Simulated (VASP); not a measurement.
# BiP: band edges, masses and strain, part 2 of 2

The runs below take BiP at its given cell and follow the band edges through several levels. The cell is generated by rule, not measured, and may not be a known phase.

VASP 6.6.1, plane waves and PAW; the level of theory is named at each step.

Still holding for the runs below: The k-mesh is coarse for a metal.

So far. Step 3 (Bands on a dense mesh): Of the bands kept, 2 cross the Fermi level on this path.

The structure was built from a prototype and need not be the compound's stable phase.

## (4) Bands with spin-orbit coupling

This step: PBE, spin-orbit coupling; plane waves and PAW (Bi_d, P); invented cell (VASP 6.6.1).

Spin-orbit coupling can split and shift the band edges, more so for heavy elements, so the bands are solved again with spinors.

File INCAR:

```
SYSTEM = BiP
PREC = Accurate
ENCUT = 400
EDIFF = 1E-06
NELM = 100
ISMEAR = 0
SIGMA = 0.02
LREAL = .FALSE.
ALGO = Normal
GGA = PE
LNONCOLLINEAR = .TRUE.
MAGMOM = 0 0 0 0 0 0
NBANDS = 32
GGA_COMPAT = .FALSE.
LASPH = .TRUE.
LSORBIT = .TRUE.
LORBIT = 11
LWAVE = .FALSE.
LCHARG = .FALSE.
KPAR = 4
ISIF = 2
```

File POSCAR:

```
BiP
1.0
    0.0000000000      2.9791300000      2.9791300000
    2.9791300000      0.0000000000      2.9791300000
    2.9791300000      2.9791300000      0.0000000000
Bi P
1 1
Direct
    0.0000000000      0.0000000000      0.0000000000
    0.2500000000      0.2500000000      0.2500000000
```

File KPOINTS:

```
Automatic mesh
0
Gamma
8 8 8
0 0 0
```

File KPOINTS_OPT:

```
Line mode
16
Line-mode
Reciprocal
  0.00000000   0.00000000   0.00000000 GAMMA
  0.50000000   0.00000000   0.50000000 X

  0.50000000   0.00000000   0.50000000 X
  0.50000000   0.25000000   0.75000000 W

  0.50000000   0.25000000   0.75000000 W
  0.37500000   0.37500000   0.75000000 K

  0.37500000   0.37500000   0.75000000 K
  0.00000000   0.00000000   0.00000000 GAMMA

  0.00000000   0.00000000   0.00000000 GAMMA
  0.50000000   0.50000000   0.50000000 L

  0.50000000   0.50000000   0.50000000 L
  0.62500000   0.25000000   0.62500000 U

  0.62500000   0.25000000   0.62500000 U
  0.50000000   0.25000000   0.75000000 W

  0.50000000   0.25000000   0.75000000 W
  0.50000000   0.50000000   0.50000000 L

  0.50000000   0.50000000   0.50000000 L
  0.37500000   0.37500000   0.75000000 K

  0.62500000   0.25000000   0.62500000 U
  0.50000000   0.00000000   0.50000000 X
```

Potentials, in the order of the species: Bi_d and P (PBE family, release 64).

On the command line:

```console
mpirun -np 4 vasp_ncl
```

What it wrote:

```text
[... set-up lines as in an earlier step ...]
 entering main loop
       N       E                     dE             d eps       ncg     rms          rms(c)
DAV:   1     0.182808692096E+03    0.18281E+03   -0.83512E+03  2760   0.113E+03
DAV:   2     0.989690320430E+01   -0.17291E+03   -0.16683E+03  2872   0.350E+02
DAV:   3    -0.805990706862E+01   -0.17957E+02   -0.17583E+02  3368   0.126E+02
DAV:   4    -0.877242169136E+01   -0.71251E+00   -0.71047E+00  3224   0.268E+01
DAV:   5    -0.880825555805E+01   -0.35834E-01   -0.35826E-01  4256   0.555E+00    0.473E+00
DAV:   6    -0.849193233177E+01    0.31632E+00   -0.64604E-01  3616   0.491E+00    0.278E+00
DAV:   7    -0.848016644260E+01    0.11766E-01   -0.15267E-01  3304   0.188E+00    0.162E+00
DAV:   8    -0.847712524942E+01    0.30412E-02   -0.15991E-02  3768   0.129E+00    0.491E-01
DAV:   9    -0.847691050426E+01    0.21475E-03   -0.19133E-03  3664   0.369E-01    0.175E-01
DAV:  10    -0.847676727207E+01    0.14323E-03   -0.84830E-04  3856   0.270E-01    0.344E-02
DAV:  11    -0.847678369589E+01   -0.16424E-04   -0.99210E-05  3112   0.577E-02    0.318E-02
DAV:  12    -0.847678993818E+01   -0.62423E-05   -0.16728E-05  3560   0.372E-02    0.118E-02
DAV:  13    -0.847678974816E+01    0.19002E-06   -0.19400E-06  2864   0.163E-02
   1 F= -.84767897E+01 E0= -.84766293E+01  d E =-.320940E-03  mag=    -0.0000    -0.0000     0.0000
 Start KPOINTS_OPT (optional k-point list driver)
k-point batch [1-43\160]
       N       E                     dE             ncg
DAV:   1     0.144310276308E+04   -0.18776E+05     2752
DAV:   2    -0.590167592534E+04   -0.73448E+04     2784
DAV:   3    -0.665940954106E+04   -0.75773E+03     3512
DAV:   4    -0.668904387163E+04   -0.29634E+02     3376
DAV:   5    -0.669042519537E+04   -0.13813E+01     4336
DAV:   6    -0.669043873286E+04   -0.13537E-01     3536
DAV:   7    -0.669043937455E+04   -0.64168E-03     4320
DAV:   8    -0.669043938270E+04   -0.81492E-05     3416
DAV:   9    -0.669043938297E+04   -0.27553E-06     2392
[...]
k-point batch [130-160\160]
       N       E                     dE             ncg
DAV:   1     0.706992700743E+04   -0.16503E+05     1992
DAV:   2     0.177275062869E+04   -0.52972E+04     2056
DAV:   3     0.123996105833E+04   -0.53279E+03     2520
DAV:   4     0.122057730593E+04   -0.19384E+02     2544
DAV:   5     0.121964592115E+04   -0.93138E+00     3016
DAV:   6     0.121963211723E+04   -0.13804E-01     2656
DAV:   7     0.121963166045E+04   -0.45678E-03     3040
DAV:   8     0.121963165363E+04   -0.68239E-05     2568
DAV:   9     0.121963165344E+04   -0.18538E-06     1728
```

Elapsed: 1.9 min, on 4 MPI ranks of AMD EPYC 7R43, shared host; peak memory 1.1 GiB.

From OUTCAR (step 4):

```text
The static configuration has the point symmetry T_d .

 Found     43 irreducible k-points:

   k-points           NKPTS =     43   k-points in BZ     NKDIM =     43   number of bands    NBANDS=     32

   NELECT =      20.0000    total number of electrons

 E-fermi :   6.9435

 k-point     1 :       0.0000    0.0000    0.0000
  band No.  band energies     occupation
    ...
     18       4.9405      1.00000
     19       4.9405      1.00000
     20       4.9405      1.00000
     21       6.9147      0.97914
     22       6.9147      0.97914
     23       8.1971      0.00000
     24       8.1971      0.00000
     25       8.1971      0.00000
     26       8.1971      0.00000
     27      11.3811      0.00000
    ...

 k-point     2 :       0.1250    0.0000    0.0000
  band No.  band energies     occupation
    ...
     16       3.9518      1.00000
     17       4.7098      1.00000
     18       4.7297      1.00000
     19       5.0232      1.00000
     20       5.0232      1.00000
     21       7.3000      0.00000
     22       7.3000      0.00000
     23       8.4500      0.00000
     24       8.4500      0.00000
     25       8.4996      0.00000
    ...

  Total        6.2502538      6.2502538      6.2502538      0.0000000      0.0000000      0.0000000
  in kB      189.3694311    189.3694311    189.3694311      0.0000000      0.0000000      0.0000000
  external PRESSURE =     189.3694311 kB  Pullay stress =       0.0000000 kB

  FREE ENERGIE OF THE ION-ELECTRON SYSTEM (eV)
  ---------------------------------------------------
  free  energy   TOTEN  =        -8.4767897482 eV

  energy  without entropy=       -8.4764688086  energy(sigma->0) =       -8.47662928

 Spin-Orbit-Coupling matrix elements
 Ion:    1  E_soc:     -1.4289416
 Ion:    2  E_soc:     -0.0025465

 total charge
# of ion       s       p       d       tot
------------------------------------------
    1        1.574   1.373   9.983  12.930
    2        1.125   1.415   0.000   2.540
--------------------------------------------------
tot          2.699   2.788   9.983  15.470

 magnetization (x)
# of ion       s       p       d       tot
------------------------------------------
    1       -0.000   0.000  -0.000   0.000
    2        0.000   0.000   0.000   0.000
--------------------------------------------------
tot          0.000   0.000  -0.000   0.000

 magnetization (y)
# of ion       s       p       d       tot
------------------------------------------
    1        0.000   0.000  -0.000  -0.000
    2        0.000   0.000   0.000   0.000
--------------------------------------------------
tot          0.000   0.000  -0.000   0.000

 magnetization (z)
# of ion       s       p       d       tot
------------------------------------------
    1        0.000   0.000  -0.000   0.000
    2       -0.000  -0.000   0.000  -0.000
--------------------------------------------------
tot         -0.000   0.000  -0.000   0.000

[... 7 parts as in an earlier step ...]

[... 6 further parts left out ...]
```

LASPH is switched on together with spin-orbit coupling, so the change from the scalar run holds both.

Numbers from this step:

| Quantity | Value |
| --- | --- |
| SCF cycles | 13 |
| bands | 32 |
| irreducible k-points | 43 |
| free energy (TOTEN) | -8.477 eV |
| energy at zero smearing | -8.477 eV |
| Fermi energy | 6.944 eV |
| pressure | 18.94 GPa |

The spin moment in the PAW sphere vanishes on all atoms.

On-site spin-orbit energy by atom:

```
atom  on-site spin-orbit energy (eV)
 Bi1                           -1.43
  P2                            0.00
```

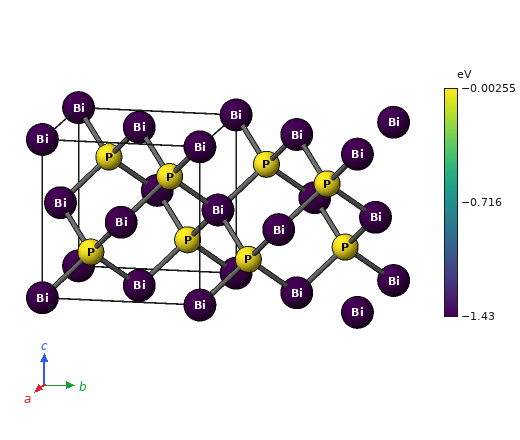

Atoms coloured by on-site spin-orbit energy. Bonds to atoms that aren't drawn are left out. 1×2×1 conventional cells are drawn. Some periodic images of atoms are drawn too.

Electronic bands along the path, in eV, zero at the Fermi level; # counts the bands kept:

```
    point     #5     #6     #7     #8     #9    #10   #11   #12
        Γ  -2.00  -2.00  -2.00  -2.00  -0.03  -0.03  1.25  1.25
        X  -4.41  -4.41  -0.90  -0.90  -0.78  -0.78  5.46  5.46
        W  -4.98  -4.93   0.75   0.78   1.42   2.22  2.31  2.72
        K  -4.37  -4.24  -0.70  -0.66   1.31   1.58  3.80  4.33
        Γ  -2.00  -2.00  -2.00  -2.00  -0.03  -0.03  1.25  1.25
        L  -3.08  -3.08  -2.55  -2.55   1.65   1.65  2.31  2.31
        U  -4.37  -4.24  -0.70  -0.66   1.31   1.58  3.80  4.33
        W  -4.98  -4.93   0.75   0.78   1.42   2.22  2.31  2.72
        L  -3.08  -3.08  -2.55  -2.55   1.65   1.65  2.31  2.31
        K  -4.37  -4.24  -0.70  -0.66   1.31   1.58  3.80  4.33
jump to U  -4.37  -4.24  -0.70  -0.66   1.31   1.58  3.80  4.33
        X  -4.41  -4.41  -0.90  -0.90  -0.78  -0.78  5.46  5.46
```

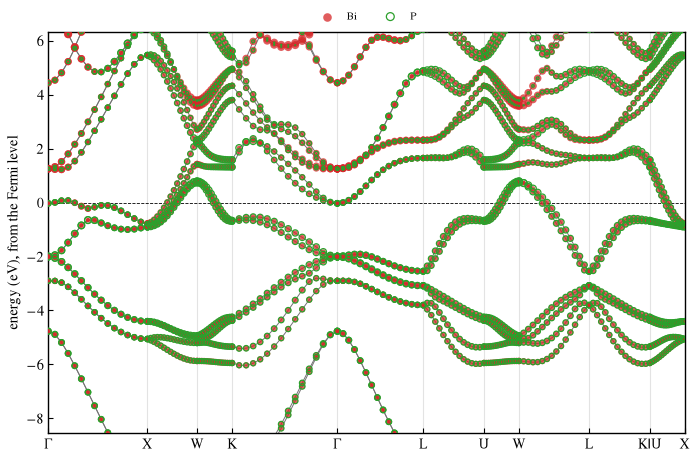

Electronic bands along the path; dots are coloured as in the legend, and their area grows with the weight.

## (5) Orbitals for bands with HSE06

This step: PBE; plane waves and PAW (Bi_d, P); invented cell (VASP 6.6.1).

The hybrid starts from PBE orbitals, which saves many expensive cycles.

File INCAR:

```
SYSTEM = BiP
PREC = Accurate
ENCUT = 400
EDIFF = 1E-05
NELM = 100
ISMEAR = 0
SIGMA = 0.02
LREAL = .FALSE.
ALGO = Normal
GGA = PE
NBANDS = 16
LORBIT = 11
LWAVE = .TRUE.
LCHARG = .FALSE.
KPAR = 4
```

POSCAR is that of step 4.

File KPOINTS:

```
Automatic mesh
0
Gamma
4 4 4
0 0 0
```

On the command line:

```console
mpirun -np 4 vasp_std
```

What it wrote:

```text
[... set-up lines as in an earlier step ...]
 entering main loop
       N       E                     dE             d eps       ncg     rms          rms(c)
DAV:   1     0.137847934702E+03    0.13785E+03   -0.89166E+03   264   0.110E+03
DAV:   2     0.824690872832E+00   -0.13702E+03   -0.13486E+03   272   0.310E+02
DAV:   3    -0.819406996040E+01   -0.90188E+01   -0.89280E+01   368   0.833E+01
DAV:   4    -0.838651386765E+01   -0.19244E+00   -0.19242E+00   288   0.141E+01
DAV:   5    -0.839437801799E+01   -0.78642E-02   -0.78640E-02   384   0.250E+00    0.471E+00
DAV:   6    -0.809402549525E+01    0.30035E+00   -0.82283E-01   376   0.521E+00    0.300E+00
DAV:   7    -0.808202946535E+01    0.11996E-01   -0.12341E-01   320   0.166E+00    0.132E+00
DAV:   8    -0.807965353575E+01    0.23759E-02   -0.91447E-03   304   0.796E-01    0.304E-01
DAV:   9    -0.807953468184E+01    0.11885E-03   -0.12194E-03   352   0.244E-01    0.781E-02
DAV:  10    -0.807952872992E+01    0.59519E-05   -0.23483E-04   336   0.128E-01    0.226E-02
DAV:  11    -0.807952915612E+01   -0.42619E-06   -0.22851E-05   256   0.404E-02
   1 F= -.80795292E+01 E0= -.80790002E+01  d E =-.105786E-02
 writing wavefunctions
```

Wall time 3.4 s (4 MPI ranks); peak memory 0.44 GiB; 10 s of CPU time.

OUTCAR, selected parts (step 5):

```text
   k-points           NKPTS =      8   k-points in BZ     NKDIM =      8   number of bands    NBANDS=     16

   NELECT =      20.0000    total number of electrons

 E-fermi :   6.8203

 k-point     1 :       0.0000    0.0000    0.0000
  band No.  band energies     occupation
    ...
      6      -7.8685      2.00000
      7       2.0764      2.00000
      8       4.6848      2.00000
      9       4.6848      2.00000
     10       4.6848      2.00000
     11       7.6917      0.00000
     12       7.6917      0.00000
     13       7.6917      0.00000
     14      11.3332      0.00000
     15      14.3735      0.00000
    ...

  Total        5.4127220      5.4127220      5.4127220     -0.0000000     -0.0000000     -0.0000000
  in kB      163.9939934    163.9939934    163.9939934     -0.0000000     -0.0000000     -0.0000000
  external PRESSURE =     163.9939934 kB  Pullay stress =       0.0000000 kB

 POSITION                                       TOTAL-FORCE (eV/Angst)
 -----------------------------------------------------------------------------------
      0.00000      0.00000      0.00000         0.000000      0.000000      0.000000
      1.48957      1.48957      1.48957        -0.000000     -0.000000      0.000000
 -----------------------------------------------------------------------------------
    total drift:                                0.000000      0.000000      0.000000

  FREE ENERGIE OF THE ION-ELECTRON SYSTEM (eV)
  ---------------------------------------------------
  free  energy   TOTEN  =        -8.0795291561 eV

  energy  without entropy=       -8.0784713006  energy(sigma->0) =       -8.07900023

[... 6 parts as in an earlier step ...]

[... 10 further parts left out ...]
```

This step gave:

| Item | Value |
| --- | --- |
| SCF cycles | 11 |
| bands | 16 |
| irreducible k-points | 8 |
| free energy (TOTEN) | -8.080 eV |
| energy at zero smearing | -8.079 eV |
| Fermi energy | 6.820 eV |
| pressure | 16.40 GPa |

The run ends at a pressure of 16.40 GPa.

## (6) Bands with HSE06

This step: HSE06; plane waves and PAW (Bi_d, P); invented cell (VASP 6.6.1).

A quarter of screened exact exchange corrects much of the semilocal gap error; its cost forces a coarser mesh.

File INCAR:

```
SYSTEM = BiP
PREC = Accurate
ENCUT = 400
EDIFF = 1E-06
NELM = 100
ISMEAR = 0
SIGMA = 0.02
LREAL = .FALSE.
ALGO = Normal
LHFCALC = .TRUE.
AEXX = 0.25
GGA = PE
HFSCREEN = 0.2
LASPH = .TRUE.
NBANDS = 16
PRECFOCK = Fast
LORBIT = 11
LWAVE = .FALSE.
LCHARG = .FALSE.
KPAR = 4
ISIF = 2
```

POSCAR is that of step 5.

KPOINTS is that of step 5.

Changes to KPOINTS_OPT since step 4:

```diff
@@ -1,3 +1,3 @@
 Line mode
-16
+8
 Line-mode
```

The WAVECAR or CHGCAR of an earlier step is read.

On the command line:

```console
mpirun -np 4 vasp_std
```

What it wrote:

```text
[banner, memory and clock lines left out]
running    4 mpi-ranks, on    1 nodes
 distrk:  each k-point on    1 cores,    4 groups
 distr:  one band on    1 cores,    1 groups

 POSCAR found type information on POSCAR BiP
 POSCAR found :  2 types and       2 ions
 LDA part: xc-table for (Slater+PW92), standard interpolation
 found WAVECAR, reading the header
 POSCAR, INCAR and KPOINTS ok, starting setup
 FFT: planning ... GRIDC
 FFT: planning ... GRID_SOFT
 FFT: planning ... GRID
 reading WAVECAR
 the WAVECAR file was read successfully
 initial charge from wavefunction
 entering main loop
       N       E                     dE             d eps       ncg     rms          rms(c)
DAV:   1    -0.975263597442E+01   -0.97526E+01   -0.35061E-01   344   0.609E+00    0.108E+00
DAV:   2    -0.975607429811E+01   -0.34383E-02   -0.21891E-02   296   0.873E-01    0.682E-01
DAV:   3    -0.975631935025E+01   -0.24505E-03   -0.22566E-03   368   0.231E-01    0.357E-01
DAV:   4    -0.975636546737E+01   -0.46117E-04   -0.11492E-04   344   0.638E-02    0.188E-01
DAV:   5    -0.975637018210E+01   -0.47147E-05   -0.35695E-05   440   0.405E-02    0.105E-01
DAV:   6    -0.975637721829E+01   -0.70362E-05   -0.13243E-05   344   0.204E-02    0.594E-02
DAV:   7    -0.975638136202E+01   -0.41437E-05   -0.31124E-06   320   0.102E-02    0.333E-02
DAV:   8    -0.975638344657E+01   -0.20846E-05   -0.63844E-07   224   0.519E-03    0.195E-02
DAV:   9    -0.975638471328E+01   -0.12667E-05   -0.47406E-07   224   0.433E-03    0.106E-02
DAV:  10    -0.975638545651E+01   -0.74323E-06   -0.16551E-07   224   0.314E-03
   1 F= -.97563855E+01 E0= -.97558565E+01  d E =-.105786E-02
 Start KPOINTS_OPT (optional k-point list driver)
k-point batch [1-8\80]
       N       E                     dE             ncg
DAV:   1    -0.639018178199E+02   -0.23755E+04      264
DAV:   2    -0.138477863824E+04   -0.13209E+04      256
DAV:   3    -0.148087013638E+04   -0.96091E+02      328
DAV:   4    -0.148378950016E+04   -0.29194E+01      344
DAV:   5    -0.148387554229E+04   -0.86042E-01      400
DAV:   6    -0.148387819457E+04   -0.26523E-02      376
DAV:   7    -0.148387822938E+04   -0.34809E-04      392
DAV:   8    -0.148387822974E+04   -0.36173E-06      280
[...]
k-point batch [73-80\80]
       N       E                     dE             ncg
DAV:   1    -0.234451653119E+03   -0.52156E+04      256
DAV:   2    -0.145544296251E+04   -0.12210E+04      264
DAV:   3    -0.154058352617E+04   -0.85141E+02      336
DAV:   4    -0.154303037343E+04   -0.24468E+01      344
DAV:   5    -0.154311192856E+04   -0.81555E-01      408
DAV:   6    -0.154311580969E+04   -0.38811E-02      424
DAV:   7    -0.154311585785E+04   -0.48168E-04      392
DAV:   8    -0.154311585831E+04   -0.45470E-06      312
```

The job ended after 6 min (4 MPI ranks; peak memory 0.94 GiB; 24 min of CPU time).

From OUTCAR (step 6):

```text
   k-points           NKPTS =      8   k-points in BZ     NKDIM =     64   number of bands    NBANDS=     16

   NELECT =      20.0000    total number of electrons

  exchange ACFDT corr.  =         0.00000000  see jH, gK, PRB 81, 115126

 E-fermi :   6.7834

 k-point     1 :       0.0000    0.0000    0.0000
  band No.  band energies     occupation
    ...
      6      -9.6536      2.00000
      7       1.5082      2.00000
      8       4.1944      2.00000
      9       4.1944      2.00000
     10       4.1944      2.00000
     11       7.8194      0.00000
     12       7.8194      0.00000
     13       7.8194      0.00000
     14      11.6118      0.00000
     15      14.9399      0.00000
    ...

  Total        4.8890149      4.8890149      4.8890149      0.0000000      0.0000000      0.0000000
  in kB      148.1267814    148.1267814    148.1267814      0.0000000      0.0000000      0.0000000
  external PRESSURE =     148.1267814 kB  Pullay stress =       0.0000000 kB

 POSITION                                       TOTAL-FORCE (eV/Angst)
 -----------------------------------------------------------------------------------
      0.00000      0.00000      0.00000         0.000000      0.000000      0.000000
      1.48957      1.48957      1.48957        -0.000000     -0.000000     -0.000000
 -----------------------------------------------------------------------------------
    total drift:                               -0.000009     -0.000002     -0.000007

  FREE ENERGIE OF THE ION-ELECTRON SYSTEM (eV)
  ---------------------------------------------------
  free  energy   TOTEN  =        -9.7563854565 eV

  energy  without entropy=       -9.7553276010  energy(sigma->0) =       -9.75585653

[... 7 parts as in an earlier step ...]

[... 9 further parts left out ...]
```

The k-mesh is coarse for exact exchange; levels may shift by about 0.1 eV on a finer one. The PAW data sets were made with PBE, which is usual practice but a small mismatch for other functionals.

Numbers from this step:

```
SCF cycles              : 10
free energy (TOTEN)     : -9.756 eV
energy at zero smearing : -9.756 eV
Fermi energy            : 6.783 eV
pressure                : 14.81 GPa
```

Electronic bands along the path, in eV, zero at the Fermi level; # counts the bands kept:

```
    point      #1     #2     #3     #4     #5    #6    #7    #8
        Γ   -5.28  -2.59  -2.59  -2.59   1.04  1.04  1.04  4.83
        X  -12.45  -5.31  -5.31  -1.02  -0.77  6.95  6.95  7.20
        W  -12.38  -5.98  -5.87   0.93   2.59  2.63  4.03  7.98
        K  -12.04  -6.31  -4.91  -0.71   1.78  5.10  5.22  5.99
        Γ   -5.28  -2.59  -2.59  -2.59   1.04  1.04  1.04  4.83
        L  -10.91  -3.85  -3.85  -2.90   2.37  2.37  5.42  7.04
        U  -12.04  -6.31  -4.91  -0.71   1.78  5.10  5.22  5.99
        W  -12.38  -5.98  -5.87   0.93   2.59  2.63  4.03  7.98
        L  -10.91  -3.85  -3.85  -2.90   2.37  2.37  5.42  7.04
        K  -12.04  -6.31  -4.91  -0.71   1.78  5.10  5.22  5.99
jump to U  -12.04  -6.31  -4.91  -0.71   1.78  5.10  5.22  5.99
        X  -12.45  -5.31  -5.31  -1.02  -0.77  6.95  6.95  7.20
```

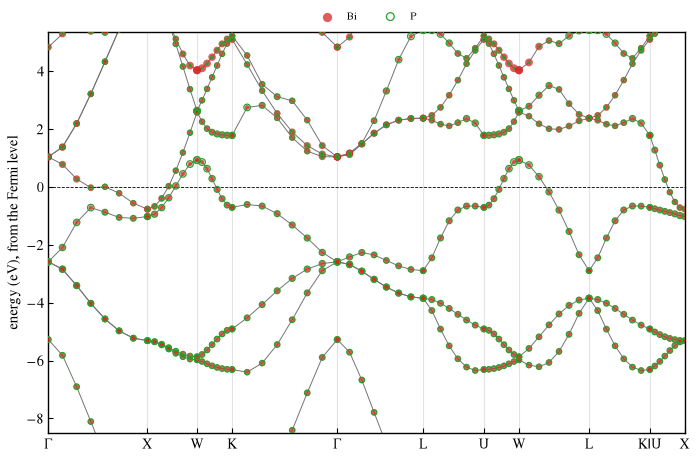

Electronic bands along the path; dots are coloured as in the legend, and their area grows with the weight.

## (7) Outcome

| Quantity | Value |
| --- | --- |
| gap, PBE | none |
| gap with spin-orbit coupling | none |
| gap, HSE06 without spin-orbit coupling | none |

In words: At this level the bands overlap or touch. Masses were not obtained, since there is no gap at this level. The strain response was not obtained, since there is no gap at this level.

[Lines on the potential files, build, host, timing and source positions are cut from VASP's logs without a mark.]

[Logs are printed without paths, hosts, clocks, repeated set-up lines and the standing remarks that a program may print on its own settings, such as how far it seeks lower states.]

[Hosts, paths, dates, database ids (printed as entryN), source tags and the programs' standing remarks are cut or masked in the printed files.]

[In band tables of VASP the shares of atoms and orbitals are scaled to a sum of 1 inside the atoms' spheres.]
